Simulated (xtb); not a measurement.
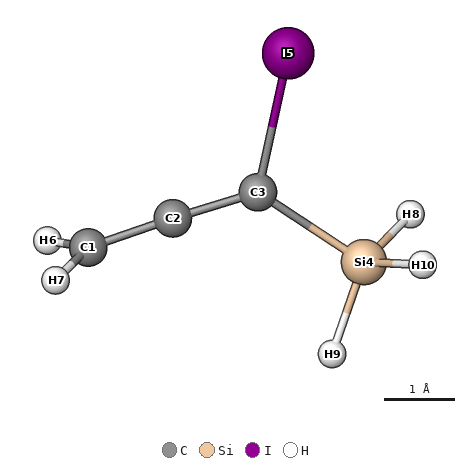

Fig. 1: The input geometry (ball-and-stick view, seen at a tilt; atoms are numbered from 1 in the order of the input). Bond lengths as drawn: C–C 1.29 to 1.30 Å, C–H 1.08 Å, C–I 2.16 Å, C–Si 1.89 Å and H–Si 1.46 Å.

## C₃H₅ISi: property calculation

- system: C₃H₅ISi, SMILES C=C=C([SiH3])I
- method: GFN2-xTB, ALPB solvent nitromethane (xtb 6.7.1 later snapshot)

The geometry was optimised with GFN2-xTB.

## The input (coord)
```
$coord
      0.312598495536      4.246120115728     -0.367891881942  c
      0.256303554283      1.828215539269     -0.758914011650  c
      0.182642029945     -0.588838660433     -1.061194602545  c
     -0.412432726700     -3.086319604000      1.423511792419  si
      0.788469328239     -2.099069984712     -4.794556431617  i
     -1.367651488175      5.390009133486     -0.505237176680  h
      2.039014488471      5.209767055720      0.123323526893  h
     -2.681426884538     -4.470260531370      0.666525301417  h
     -0.750977161926     -1.771731625404      3.829057560023  h
      1.790307633209     -4.754437545991      1.450856129443  h
$end
```

## File .CHRG
```
0
```

## File .UHF
```
0
```

Run on 1 thread of Arm Neoverse V1, 24 GiB of memory available, shared host.

Launched with:
```bash
xtb coord --gfn 2 --esp --alpb nitromethane --parallel 1 > run.log
```

## The program's output
```
* xtb version 6.7.1
   ID    Z sym.   atoms
    1    6 c      1-3
    2   14 si     4
    3   53 i      5
    4    1 h      6-10

           -------------------------------------------------
          |                Calculation Setup                |
           -------------------------------------------------

          program call               : xtb coord --gfn 2 --esp --alpb nitromethane --parallel 1
          coordinate file            : coord
          omp threads                :                     1

           -------------------------------------------------
          |                 G F N 2 - x T B                 |
           -------------------------------------------------

      * Hamiltonian:
        H0-scaling (s, p, d)           1.850000    2.230000    2.230000
        zeta-weighting                 0.500000
      * Dispersion:
        s8                             2.700000
        a1                             0.520000
        a2                             5.000000
        s9                             5.000000
      * Repulsion:
        kExp                           1.500000    1.000000
        rExp                           1.000000
      * Coulomb:
        alpha                          2.000000
        third order                    shell-resolved
        anisotropic                    true
        a3                             3.000000
        a5                             4.000000
        cn-shift                       1.200000
        cn-exp                         4.000000
        max-rad                        5.000000

      * Solvation model:               ALPB
        Solvent                        nitromethane
        Parameter file                 internal GFN2-xTB/ALPB
        Dielectric constant                3.6562E+01
        Reference state                gsolv [1 M gas/solution]
        Free energy shift                  2.4163E-03 Eh       1.5162E+00 kcal/mol
        Temperature                        2.9815E+02 K
        Density                            1.1400E+00 kg/L
        Solvent mass                       6.1040E+01 g/mol
        Interaction kernel             P16
        Born radius scaling (c1)           1.7003E+00
        Born radii integrator          GBOBC
        Born offset                        0.0000E+00 a0       0.0000E+00 AA
        H-bond correction              true
        Ion screening                  false
        Surface tension                    1.0000E-05 Eh       1.5569E+01 dyn/cm
        Grid points                               230 per atom

          ...................................................
          :                      SETUP                      :
          :.................................................:
          :  # basis functions                  37          :
          :  # atomic orbitals                  35          :
          :  # shells                           17          :
          :  # electrons                        28          :
          :  max. iterations                   250          :
          :  Hamiltonian                  GFN2-xTB          :
          :  restarted?                      false          :
          :  GBSA solvation                   true          :
          :  PC potential                    false          :
          :  electronic temp.          300.0000000     K    :
          :  accuracy                    1.0000000          :
          :  -> integral cutoff          0.2500000E+02      :
          :  -> integral neglect         0.1000000E-07      :
          :  -> SCF convergence          0.1000000E-05 Eh   :
          :  -> wf. convergence          0.1000000E-03 e    :
          :  Broyden damping             0.4000000          :
          :  net charge                          0          :
          :  unpaired electrons                  0          :
          ...................................................

 iter      E             dE          RMSdq      gap      omega  full diag
   1    -14.5789518 -0.145790E+02  0.848E+00    3.90       0.0  T
   2    -14.6461137 -0.671619E-01  0.498E+00    3.83       1.0  T
   3    -14.6419017  0.421204E-02  0.223E+00    3.71       1.0  T
   4    -14.6473050 -0.540333E-02  0.135E+00    3.75       1.0  T
   5    -14.6505695 -0.326448E-02  0.817E-01    3.73       1.0  T
   6    -14.6507102 -0.140654E-03  0.218E-01    3.73       1.0  T
   7    -14.6508414 -0.131268E-03  0.158E-01    3.73       1.0  T
   8    -14.6508243  0.171078E-04  0.108E-01    3.73       1.0  T
   9    -14.6508585 -0.341641E-04  0.550E-02    3.73       1.0  T
  10    -14.6508600 -0.147906E-05  0.257E-02    3.73       1.2  T
  11    -14.6508607 -0.695657E-06  0.668E-03    3.73       4.7  T
  12    -14.6508607 -0.486497E-07  0.193E-03    3.73      16.4  T
  13    -14.6508607 -0.562157E-08  0.107E-03    3.73      29.4  T
  14    -14.6508607 -0.633912E-09  0.416E-04    3.73      76.0  T
  15    -14.6508607 -0.218149E-09  0.131E-04    3.73     241.1  T

   *** convergence criteria satisfied after 15 iterations ***

         #    Occupation            Energy/Eh            Energy/eV
      -------------------------------------------------------------
         1        2.0000           -0.7427505             -20.2113
       ...           ...                  ...                  ...
         8        2.0000           -0.4635043             -12.6126
         9        2.0000           -0.4501592             -12.2495
        10        2.0000           -0.4420011             -12.0275
        11        2.0000           -0.4286338             -11.6637
        12        2.0000           -0.4070565             -11.0766
        13        2.0000           -0.3953839             -10.7589
        14        2.0000           -0.3904120             -10.6237 (HOMO)
        15                         -0.2534820              -6.8976 (LUMO)
        16                         -0.2325281              -6.3274
        17                         -0.2106398              -5.7318
        18                         -0.1854989              -5.0477
        19                         -0.1752229              -4.7681
       ...                                ...                  ...
        35                          1.0978935              29.8752
      -------------------------------------------------------------
                  HL-Gap            0.1369301 Eh            3.7261 eV
             Fermi-level           -0.3219470 Eh           -8.7606 eV

 SCC (total)                   0 d,  0 h,  0 min,  0.007 sec
 SCC setup                      ...        0 min,  0.000 sec (  2.723%)
 Dispersion                     ...        0 min,  0.000 sec (  0.588%)
 classical contributions        ...        0 min,  0.000 sec (  0.108%)
 integral evaluation            ...        0 min,  0.001 sec ( 11.812%)
 iterations                     ...        0 min,  0.005 sec ( 62.783%)
 molecular gradient             ...        0 min,  0.002 sec ( 20.992%)
 printout                       ...        0 min,  0.000 sec (  0.794%)

         :::::::::::::::::::::::::::::::::::::::::::::::::::::
         ::                     SUMMARY                     ::
         :::::::::::::::::::::::::::::::::::::::::::::::::::::
         :: total energy             -14.442150716261 Eh    ::
         :: w/o Gsasa/hb/shift       -14.436818674777 Eh    ::
         :: gradient norm              0.003173029837 Eh/a0 ::
         :: HOMO-LUMO gap              3.726057482303 eV    ::
         ::.................................................::
         :: SCC energy               -14.650847632420 Eh    ::
         :: -> isotropic ES            0.017463749943 Eh    ::
         :: -> anisotropic ES          0.001313858938 Eh    ::
         :: -> anisotropic XC          0.009429498912 Eh    ::
         :: -> dispersion             -0.007906466564 Eh    ::
         :: -> Gsolv                  -0.006327084050 Eh    ::
         ::    -> Gelec               -0.000995042565 Eh    ::
         ::    -> Gsasa               -0.007592761911 Eh    ::
         ::    -> Ghb                 -0.000155550693 Eh    ::
         ::    -> Gshift               0.002416271120 Eh    ::
         :: repulsion energy           0.208696916159 Eh    ::
         :: add. restraining           0.000000000000 Eh    ::
         :: total charge               0.000000000000 e     ::
         :::::::::::::::::::::::::::::::::::::::::::::::::::::

           -------------------------------------------------
          |                Property Printout                |
           -------------------------------------------------

    * Orbital Energies and Occupations

         #    Occupation            Energy/Eh            Energy/eV
      -------------------------------------------------------------
         1        2.0000           -0.7427505             -20.2113
         2        2.0000           -0.7256025             -19.7446
         3        2.0000           -0.6338275             -17.2473
         4        2.0000           -0.5987003             -16.2915
         5        2.0000           -0.5224417             -14.2164
         6        2.0000           -0.5064863             -13.7822
         7        2.0000           -0.4896072             -13.3229
         8        2.0000           -0.4635043             -12.6126
         9        2.0000           -0.4501592             -12.2495
        10        2.0000           -0.4420011             -12.0275
        11        2.0000           -0.4286338             -11.6637
        12        2.0000           -0.4070565             -11.0766
        13        2.0000           -0.3953839             -10.7589
        14        2.0000           -0.3904120             -10.6237 (HOMO)
        15                         -0.2534820              -6.8976 (LUMO)
        16                         -0.2325281              -6.3274
        17                         -0.2106398              -5.7318
        18                         -0.1854989              -5.0477
        19                         -0.1752229              -4.7681
        20                         -0.1365564              -3.7159
        21                         -0.0834927              -2.2720
        22                         -0.0681959              -1.8557
        23                          0.0345224               0.9394
        24                          0.0349875               0.9521
        25                          0.0666635               1.8140
       ...                                ...                  ...
        35                          1.0978935              29.8752
      -------------------------------------------------------------
                  HL-Gap            0.1369301 Eh            3.7261 eV
             Fermi-level           -0.3219470 Eh           -8.7606 eV

     #   Z          covCN         q      C6AA      α(0)
     1   6          2.833    -0.096    30.403     9.036
     2   6          2.155    -0.010    30.956     8.995
     3   6          2.813    -0.074    29.832     8.949
     4  14          3.825     0.465    97.674    18.906
     5  53          1.312    -0.179   385.292    33.884
     6   1          0.926     0.071     2.069     2.249
     7   1          0.926     0.071     2.069     2.249
     8   1          0.919    -0.079     4.890     3.458
     9   1          0.919    -0.091     5.249     3.583
    10   1          0.919    -0.079     4.887     3.458

 Mol. C6AA /au·bohr⁶  :       3078.720534
 Mol. C8AA /au·bohr⁸  :     154402.798980
 Mol. α(0) /au        :         94.767915

Wiberg/Mayer (AO) data.
largest (>0.10) Wiberg bond orders for each atom

 ---------------------------------------------------------------------------
     #   Z sym  total        # sym  WBO       # sym  WBO       # sym  WBO
 ---------------------------------------------------------------------------
     1   6      3.988 --     2      1.932     7      0.940     6      0.940
     2   6      3.978 --     3      1.954     1      1.932
     3   6      3.897 --     2      1.954     5      0.916     4      0.840
     4  14      3.617 --    10      0.896     8      0.896     9      0.894
                             3      0.840
     5  53      1.080 --     3      0.916
     6   1      0.994 --     1      0.940
     7   1      0.994 --     1      0.940
     8   1      0.993 --     4      0.896
     9   1      0.992 --     4      0.894
    10   1      0.993 --     4      0.896
 ---------------------------------------------------------------------------

Topologies differ in total number of bonds
Writing topology from bond orders to xtbtopo.mol

molecular dipole:
                 x           y           z       tot (Debye)
 q only:       -0.192       0.208       1.097
   full:       -0.237       0.557       1.443       3.977
molecular quadrupole (traceless):
                xx          xy          yy          xz          yz          zz
 q only:        0.797       0.898       4.841       1.041      -3.708      -5.638
  q+dip:        3.318       1.264       8.444       2.601      -5.400     -11.761
   full:        2.847       1.243       6.454       2.027      -5.703      -9.301

 ESP plotting routine
 writing <xtb_esp.dat> and <xtb_esp_profile.dat>
 generated          327  surface points
 computing CAO density maxtrix ...
 computing primitive pair data ...
 number of prim pairs        5838
         327  points read.
 computing ESP ...
maximum/minimum/av ESP value :    0.034891   -0.036874    0.010178

           -------------------------------------------------
          | TOTAL ENERGY              -14.442150716261 Eh   |
          | GRADIENT NORM               0.003173029837 Eh/α |
          | HOMO-LUMO GAP               3.726057482303 eV   |
           -------------------------------------------------

------------------------------------------------------------------------
------------------------------------------------------------------------
 total:
 *  cpu-time:     0 d,  0 h,  0 min,  0.665 sec
 * ratio c/w:     1.000 speedup
 SCF:
 *  cpu-time:     0 d,  0 h,  0 min,  0.008 sec
 * ratio c/w:     1.000 speedup
```

## Standard error
```
normal termination of xtb
```

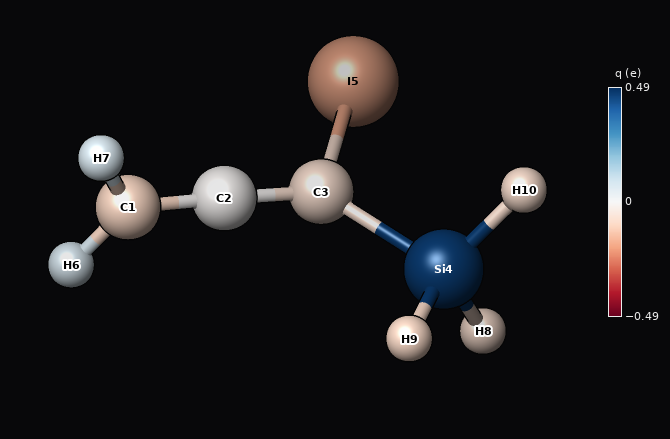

Fig. 2: Mulliken charges, as the colour of each atom (ball-and-stick view, seen at a tilt; atoms are numbered from 1 in the order of the input). By element: C −0.10 to −0.01, Si +0.46, I −0.18 and H −0.09 to +0.07 e.

## Key numbers

| quantity | value |
| --- | --- |
| outcome | converged |
| electrons treated | 28 |
| total energy | −14.442151 hartree |
| dispersion energy | −0.007906 hartree |
| solvation energy | −0.006327 hartree |
| basis functions | 37 |
| HOMO | −10.62 eV |
| LUMO | −6.90 eV |
| dipole moment | 3.98 D |
| wall time | 0.68 s |
| peak memory | 0.072 GiB |
